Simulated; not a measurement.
# Geometry relaxation, with input and output: Se (part 1 of 2)

The run: geometry relaxation of Se (I4₁/amd, 2 atoms in the cell). Method and program: DFT, LDA, PAW with the program's default frozen-core files, scalar-relativistic, no spin polarisation.

The structure was built on a prototype by a generator; it need not be a known phase. Its volume is 0.61 times that of the source entry. It belongs to a series of runs on one base structure; here: beta_tin relaxed under pressure, PAW files.

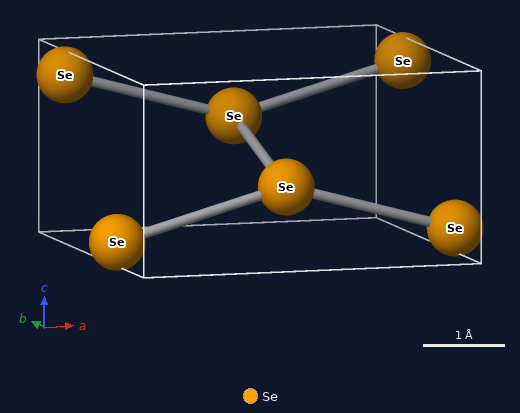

**Figure 1.** The input geometry (ball-and-stick view of the cell 2 times as large as that of the calculation, set on its symmetry axes, seen slightly off an axis). An atom can appear more than once, as a periodic image. Near neighbours in the periodic cell (some may lie outside the picture): Se has 6 Se at 2.27 to 2.41 Å.

**The input**
```yaml
crystal:
  lattice:
    - [-2.1891407951, 2.1891407951, 1.2040274373]
    - [2.1891407951, -2.1891407951, 1.2040274373]
    - [2.1891407951, 2.1891407951, -1.2040274373]
  atoms:
    - { symbol: Se, position: [-0.375, -0.125, -0.25] }
    - { symbol: Se, position: [0.375, 0.125, 0.25] }
kpoints:
  mp_grid: { grid: [17, 17, 17] }
scf:
  occupations: { method: fermi_dirac, width: 0.1 }
hamiltonian:
  xc: lda
  pseudopotentials: { kind: paw }
output:
  forces: true
  stress: true
  eigenvalues: true
relax:
  f_tol: 0.005
  max_steps: 40
  cell: { p_target: 140.0, stress_tol: 0.07 }
```

Launch command:
```bash
dft run input.yaml --threads 1 --pin off --max-ram 3584MiB --backend cpu --events-out ev --progress --plain --runs-dir out
```

**What the program printed**
```
Engine: dft, aarch64-unknown-linux-gnu
Pseudopotentials: kind: paw
Pseudopotential: Se, paw, valence charge 16, recommended cutoff 420 eV (normal), Se.paw
Functional definition: SPW92
  exchange = slater_x
  correlation = pw_c
Crystal: 2 atoms, lattice volume = 23.080 Å³
Basis set: ecut = 420 eV, 453 PW (Γ)
Bands: 20, of which v1, the nominal top of the filled ones, is band 16 counted from 1 (15 counted from 0)
Symmetry: 16 space group operations
Space group: I41/amd (ITA 141), of the structure as read, at distance tolerance 2.8e-5 Å
k-points: 405 of 4913
Non-local potential: Se, projectors of the file, l = 0: 2, l = 1: 2, l = 2: 3, l = 3: 1
PAW form: soft (Blöchl's): semilocal exchange-correlation on the pseudo side does not see the compensation charge
PAW frozen core: Se, regenerated for the run's functional, and the local potential with it (the file was generated under x = pbe(κ = 0.804, μ = 0.2195149727645171), c = pbe(β = 0.06672455060314922))
PAW one-centre angular grid: Se, 590 points (default); XC on 64 Gauss nodes
Initial density: superposition of atomic densities (neutral atoms: chi_scale 0, normalization atom), corrected by the library's trained network
Initial wavefunctions: pseudopotential atomic-orbital guess
Functional: x = slater, c = lda
SCF iter   1: F=—  HF=-10760.208530 eV  |F-HF|=—  |Δ(HF+E_count)|=         —  Δρ=9.85e-3  dr2=7.24e-3  ethr=1.77e-3  ⟨swp⟩=5.1  Hψ=39750  notcnv=0
preconditioner: auto → none  [metal: Δε(μ)=0.004 eV  Ē_g=15.201 eV  σ=0.100 eV  W_gap=0.01  n_scr=8 (ndim 8)  ℏωp=26.8 eV  f_vac=0.000  D(μ)=0.85/eV (n_scr^D=4)  sad-step TF]
SCF iter   2: F=—  HF=-10760.206467 eV  |F-HF|=—  |Δ(HF+E_count)|=   2.06e-3  Δρ=5.60e-3  dr2=2.62e-3  ethr=2.26e-5  ⟨swp⟩=1.1  Hψ=11376  notcnv=0
SCF iter   3: F=—  HF=-10760.205538 eV  |F-HF|=—  |Δ(HF+E_count)|=   9.30e-4  Δρ=3.08e-4  dr2=8.52e-6  ethr=8.19e-6  ⟨swp⟩=2.0  Hψ=10359  notcnv=0
SCF iter   4: F=—  HF=-10760.205533 eV  |F-HF|=—  |Δ(HF+E_count)|=   4.73e-6  Δρ=1.03e-4  dr2=1.77e-6  ethr=2.66e-8  ⟨swp⟩=2.0  Hψ=14713  notcnv=0
SCF iter   5: F=—  HF=-10760.205528 eV  |F-HF|=—  |Δ(HF+E_count)|=   5.38e-6  Δρ=3.12e-5  dr2=9.89e-8  ethr=5.52e-9  ⟨swp⟩=2.0  Hψ=14579  notcnv=0
SCF iter   6: F=-10760.205527 eV  HF=-10760.205527 eV  |F-HF|=3.23e-9  |Δ(HF+E_count)|=   1.75e-7  Δρ=5.77e-6  dr2=2.57e-9  ethr=3.09e-10  ⟨swp⟩=6.2  Hψ=40929  notcnv=0
SCF 1 converged in 6 iterations: F = -10760.205527 eV  dr2 = 2.57e-9
  greatest PAW one-centre occupation: 1.000 electrons in one spin orbital (limit 2), on the Se atom at site 1 (counted from 0), in its partial waves of l = 2
relax step   1: F+E_penalty+E_count = -10760.20552733 eV  Δ(F+E_penalty+E_count) = +0.000e0 eV  max|allowed force component| = 6.939e-18 eV/Å  Δτ_max = 0.0000 Å  P = +157.756 GPa  Ω = 23.080 Å³  (6 SCF iters, dr2 threshold 1.00e-7 eV, accepted)
Crystal: 2 atoms, lattice volume = 24.221 Å³
Basis set: ecut = 420 eV, 477 PW (Γ)
Initial density: handed on by an earlier stage of this run
Initial wavefunctions: those handed on with the density
iter 1 solved again at ethr=2.66e-6 eV; its pass at ethr=3.10e-3 eV (dr2=8.51e-4 eV) is discarded
SCF iter   1: F=—  HF=-10761.256004 eV  |F-HF|=—  |Δ(HF+E_count)|=         —  Δρ=2.32e-3  dr2=8.61e-4  ethr=2.66e-6  ⟨swp⟩=2.0  Hψ=50145  notcnv=0
preconditioner: auto → none  [metal: Δε(μ)=0.017 eV  Ē_g=14.782 eV  σ=0.100 eV  W_gap=0.04  n_scr=8 (ndim 8)  ℏωp=26.1 eV  f_vac=0.000  D(μ)=0.82/eV (n_scr^D=4)]
SCF iter   2: F=—  HF=-10761.255843 eV  |F-HF|=—  |Δ(HF+E_count)|=   1.61e-4  Δρ=1.04e-3  dr2=1.42e-4  ethr=2.66e-6  ⟨swp⟩=2.0  Hψ=14562  notcnv=0
SCF iter   3: F=—  HF=-10761.255956 eV  |F-HF|=—  |Δ(HF+E_count)|=   1.13e-4  Δρ=2.43e-4  dr2=7.18e-6  ethr=4.44e-7  ⟨swp⟩=2.2  Hψ=10819  notcnv=0
SCF iter   4: F=—  HF=-10761.255972 eV  |F-HF|=—  |Δ(HF+E_count)|=   1.60e-5  Δρ=3.60e-5  dr2=9.47e-8  ethr=6.25e-10  ⟨swp⟩=4.4  Hψ=47115  notcnv=0
SCF iter   5: F=-10761.255972 eV  HF=-10761.255972 eV  |F-HF|=1.60e-9  |Δ(HF+E_count)|=   8.56e-8  Δρ=2.24e-6  dr2=6.97e-10  ethr=2.96e-10  ⟨swp⟩=5.0  Hψ=34098  notcnv=0
SCF 2 converged in 5 iterations: F = -10761.255972 eV  dr2 = 6.97e-10
relax step   2: F+E_penalty+E_count = -10761.25597208 eV  Δ(F+E_penalty+E_count) = -1.050e0 eV  max|allowed force component| = 1.041e-17 eV/Å  Δτ_max = 0.0000 Å  P = +131.407 GPa  Ω = 24.221 Å³  energy of the carried Pulay correction = -6.893e-4 eV  (5 SCF iters, dr2 threshold 2.00e-7 eV, accepted)
Crystal: 2 atoms, lattice volume = 23.933 Å³
iter 1 solved again at ethr=1.77e-7 eV; its pass at ethr=3.10e-3 eV (dr2=5.68e-5 eV) is discarded
SCF iter   1: F=—  HF=-10761.021576 eV  |F-HF|=—  |Δ(HF+E_count)|=         —  Δρ=6.74e-4  dr2=5.37e-5  ethr=1.77e-7  ⟨swp⟩=3.1  Hψ=49183  notcnv=0
preconditioner: auto → none  [metal: Δε(μ)=0.012 eV  Ē_g=14.897 eV  σ=0.100 eV  W_gap=0.03  n_scr=8 (ndim 8)  ℏωp=26.3 eV  f_vac=0.000  D(μ)=0.83/eV (n_scr^D=4)]
SCF iter   2: F=—  HF=-10761.021572 eV  |F-HF|=—  |Δ(HF+E_count)|=   3.86e-6  Δρ=3.21e-4  dr2=9.90e-6  ethr=1.68e-7  ⟨swp⟩=2.0  Hψ=14536  notcnv=0
SCF iter   3: F=—  HF=-10761.021580 eV  |F-HF|=—  |Δ(HF+E_count)|=   8.00e-6  Δρ=7.86e-5  dr2=5.65e-7  ethr=3.09e-8  ⟨swp⟩=2.1  Hψ=9817  notcnv=0
SCF iter   4: F=-10761.021581 eV  HF=-10761.021581 eV  |F-HF|=1.37e-9  |Δ(HF+E_count)|=   8.96e-7  Δρ=9.37e-6  dr2=6.17e-9  ethr=6.25e-10  ⟨swp⟩=5.7  Hψ=40039  notcnv=0
SCF 3 converged in 4 iterations: F = -10761.021581 eV  dr2 = 6.17e-9
relax step   3: F+E_penalty+E_count = -10761.02158083 eV  Δ(F+E_penalty+E_count) = +2.344e-1 eV  max|allowed force component| = 3.469e-18 eV/Å  Δτ_max = 0.0000 Å  P = +137.563 GPa  Ω = 23.933 Å³  energy of the carried Pulay correction = -5.185e-4 eV  (4 SCF iters, dr2 threshold 2.00e-7 eV, accepted)
Crystal: 2 atoms, lattice volume = 23.864 Å³
Basis set: ecut = 420 eV, 451 PW (Γ)
iter 1 solved again at ethr=3.74e-7 eV; its pass at ethr=3.10e-3 eV (dr2=1.20e-4 eV) is discarded
SCF iter   1: F=—  HF=-10760.970576 eV  |F-HF|=—  |Δ(HF+E_count)|=         —  Δρ=1.11e-3  dr2=1.19e-4  ethr=3.74e-7  ⟨swp⟩=2.6  Hψ=52780  notcnv=0
preconditioner: auto → none  [metal: Δε(μ)=0.005 eV  Ē_g=14.937 eV  σ=0.100 eV  W_gap=0.01  n_scr=8 (ndim 8)  ℏωp=26.3 eV  f_vac=0.000  D(μ)=0.90/eV (n_scr^D=4)]
SCF iter   2: F=—  HF=-10760.970577 eV  |F-HF|=—  |Δ(HF+E_count)|=   1.13e-6  Δρ=5.35e-4  dr2=2.57e-5  ethr=3.71e-7  ⟨swp⟩=1.0  Hψ=8100  notcnv=0
SCF iter   3: F=—  HF=-10760.970582 eV  |F-HF|=—  |Δ(HF+E_count)|=   5.13e-6  Δρ=3.05e-5  dr2=1.11e-7  ethr=6.25e-10  ⟨swp⟩=5.2  Hψ=47605  notcnv=0
SCF iter   4: F=-10760.970582 eV  HF=-10760.970582 eV  |F-HF|=1.84e-9  |Δ(HF+E_count)|=   5.87e-8  Δρ=1.04e-5  dr2=8.17e-9  ethr=3.48e-10  ⟨swp⟩=5.9  Hψ=38754  notcnv=0
SCF 4 converged in 4 iterations: F = -10760.970582 eV  dr2 = 8.17e-9
relax step   4: F+E_penalty+E_count = -10760.97058224 eV  Δ(F+E_penalty+E_count) = +5.100e-2 eV  max|allowed force component| = 6.939e-18 eV/Å  Δτ_max = 0.0000 Å  P = +139.190 GPa  Ω = 23.864 Å³  energy of the carried Pulay correction = -4.784e-4 eV  (4 SCF iters, dr2 threshold 2.00e-7 eV, accepted)
Crystal: 2 atoms, lattice volume = 23.833 Å³
iter 1 solved again at ethr=3.37e-9 eV; its pass at ethr=3.10e-3 eV (dr2=1.08e-6 eV) is discarded
SCF iter   1: F=—  HF=-10760.943556 eV  |F-HF|=—  |Δ(HF+E_count)|=         —  Δρ=1.18e-4  dr2=1.55e-6  ethr=3.37e-9  ⟨swp⟩=3.0  Hψ=50701  notcnv=0
preconditioner: auto → none  [metal: Δε(μ)=0.009 eV  Ē_g=14.947 eV  σ=0.100 eV  W_gap=0.02  n_scr=8 (ndim 8)  ℏωp=26.3 eV  f_vac=0.000  D(μ)=0.89/eV (n_scr^D=4)]
SCF iter   2: F=—  HF=-10760.943555 eV  |F-HF|=—  |Δ(HF+E_count)|=   1.10e-7  Δρ=5.52e-5  dr2=3.08e-7  ethr=3.37e-9  ⟨swp⟩=2.1  Hψ=13941  notcnv=0
SCF iter   3: F=-10760.943556 eV  HF=-10760.943556 eV  |F-HF|=2.29e-9  |Δ(HF+E_count)|=   9.01e-8  Δρ=5.79e-6  dr2=3.71e-9  ethr=6.25e-10  ⟨swp⟩=5.4  Hψ=38066  notcnv=0
SCF 5 converged in 3 iterations: F = -10760.943556 eV  dr2 = 3.71e-9
relax step   5: F+E_penalty+E_count = -10760.94355558 eV  Δ(F+E_penalty+E_count) = +2.703e-2 eV  max|allowed force component| = 3.469e-18 eV/Å  Δτ_max = 0.0000 Å  P = +139.852 GPa  Ω = 23.833 Å³  energy of the carried Pulay correction = -4.596e-4 eV  (3 SCF iters, dr2 threshold 2.00e-7 eV, accepted)
Crystal: 2 atoms, lattice volume = 23.827 Å³
iter 1 solved again at ethr=9.90e-11 eV; its pass at ethr=3.10e-3 eV (dr2=3.17e-8 eV) is discarded
SCF iter   1: F=—  HF=-10760.938015 eV  |F-HF|=—  |Δ(HF+E_count)|=         —  Δρ=1.32e-5  dr2=3.09e-8  ethr=9.90e-11  ⟨swp⟩=3.1  Hψ=49300  notcnv=0
preconditioner: auto → none  [metal: Δε(μ)=0.013 eV  Ē_g=14.949 eV  σ=0.100 eV  W_gap=0.03  n_scr=8 (ndim 8)  ℏωp=26.4 eV  f_vac=0.000  D(μ)=0.89/eV (n_scr^D=4)]
SCF iter   2: F=-10760.938015 eV  HF=-10760.938015 eV  |F-HF|=8.21e-9  |Δ(HF+E_count)|=   7.37e-9  Δρ=5.98e-6  dr2=4.12e-9  ethr=9.67e-11  ⟨swp⟩=4.6  Hψ=31478  notcnv=0
SCF 6 converged in 2 iterations: F = -10760.938015 eV  dr2 = 4.12e-9
relax step   6: F+E_penalty+E_count = -10760.93801453 eV  Δ(F+E_penalty+E_count) = +5.541e-3 eV  max|allowed force component| = 6.939e-18 eV/Å  Δτ_max = 0.0000 Å  P = +139.995 GPa  Ω = 23.827 Å³  energy of the carried Pulay correction = -4.558e-4 eV  (2 SCF iters, dr2 threshold 1.12e-7 eV, accepted)
Initial wavefunctions: pseudopotential atomic-orbital guess (no wavefunctions were taken with the density)
iter 1 solved again at ethr=2.58e-8 eV; its pass at ethr=3.10e-3 eV (dr2=8.24e-6 eV) is discarded
SCF iter   1: F=—  HF=-10760.938353 eV  |F-HF|=—  |Δ(HF+E_count)|=         —  Δρ=1.08e-3  dr2=6.03e-6  ethr=2.58e-8  ⟨swp⟩=3.1  Hψ=59986  notcnv=0
SCF iter   2: F=—  HF=-10760.938429 eV  |F-HF|=—  |Δ(HF+E_count)|=   7.60e-5  Δρ=5.40e-4  dr2=1.52e-6  ethr=1.88e-8  ⟨swp⟩=1.0  Hψ=8101  notcnv=0
SCF iter   3: F=—  HF=-10760.938455 eV  |F-HF|=—  |Δ(HF+E_count)|=   2.53e-5  Δρ=3.00e-5  dr2=9.29e-9  ethr=4.76e-9  ⟨swp⟩=1.0  Hψ=8100  notcnv=0
SCF iter   4: F=—  HF=-10760.938455 eV  |F-HF|=—  |Δ(HF+E_count)|=   6.11e-8  Δρ=1.02e-6  dr2=3.55e-11  ethr=1.00e-12  ⟨swp⟩=4.6  Hψ=44493  notcnv=0
SCF iter   5: F=-10760.938455 eV  HF=-10760.938455 eV  |F-HF|=0.00e0  |Δ(HF+E_count)|=  2.55e-11  Δρ=9.09e-8  dr2=4.80e-13  ethr=1.00e-12  ⟨swp⟩=4.9  Hψ=31665  notcnv=0
SCF 7 converged in 5 iterations: F = -10760.938455 eV  dr2 = 4.80e-13
relax step   7: F+E_penalty+E_count = -10760.93845490 eV  Δ(F+E_penalty+E_count) = -4.404e-4 eV  max|allowed force component| = 2.082e-17 eV/Å  Δτ_max = 0.0000 Å  P = +139.982 GPa  Ω = 23.827 Å³  stress off target by 2.36e-2 GPa  SCF on the basis re-selected at this cell (its energy is not comparable with the rows above)  (5 SCF iters)
```

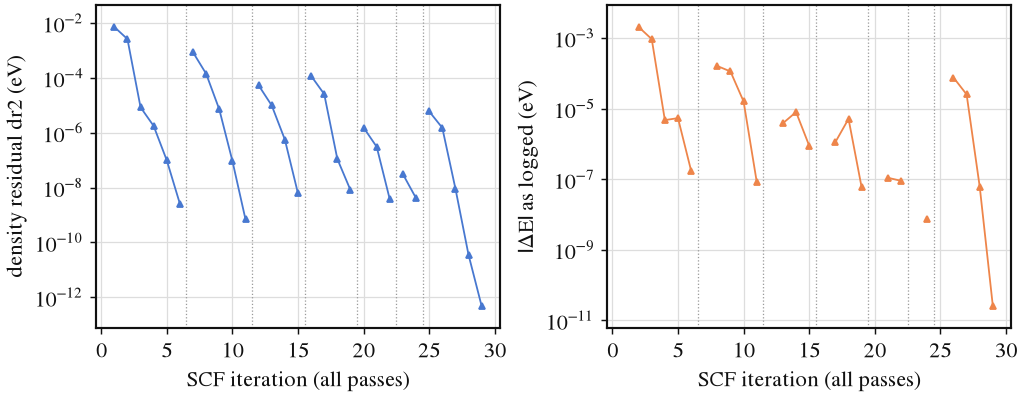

**Figure 2.** Convergence of the self-consistent field: density residual dr2 and size of the energy change against the SCF iteration. The dotted lines part the SCF passes of the relaxation: geometry steps, rejected trials and re-solves on a re-selected basis. The 7 passes take 2 to 6 iterations each, 29 in all.

Cost: the run behind this (2 atoms in its input) took 71 s of wall time on one thread of Arm Neoverse V2, with a peak memory of 0.44 GiB. The host was shared with other jobs. The program was a development build.
